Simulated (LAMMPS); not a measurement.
# From melt to solid: 71SiO₂–10B₂O₃–10MgO–10Na₂O (mol %) glass

127 atoms are held at 3000 K as a melt and then, over the shaded 135 ps, cooled to 300 K at 20 K/ps at fixed volume, with Guillot and Sator's pair potential (2007) with the boron terms of Wang and co-workers (2018) in LAMMPS; after 10 ps more at zero pressure the cell has 2.47 g/cm³. Dots are single snapshots, and so few atoms make the temperature jump about.

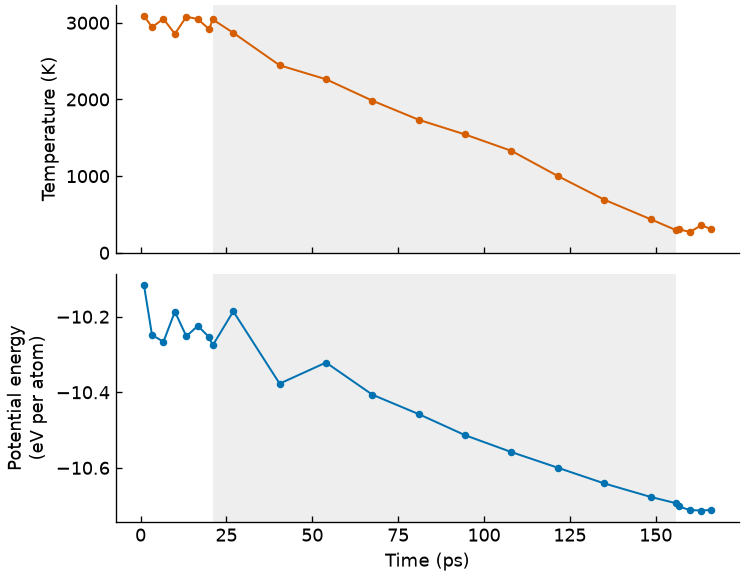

From the melt to the end the potential energy falls by 0.47 eV per atom. Atoms that swing about fixed places lose 3/2 k_B of it for each kelvin, 0.35 eV from the mean 2997 K of the melt to 313 K; the other 0.12 eV goes with the change of structure, and with the wider swings of a melt. 20 K/ps is 2 × 10¹³ K/s, many orders of magnitude faster than glass is made in practice.

Values given without a source come from calculations.

Cost of the run (LAMMPS, preparing the cell, Na8Mg4Si29B8O78, 127 atoms): 93 s of wall time on 1 thread of Arm Neoverse V1, shared host.
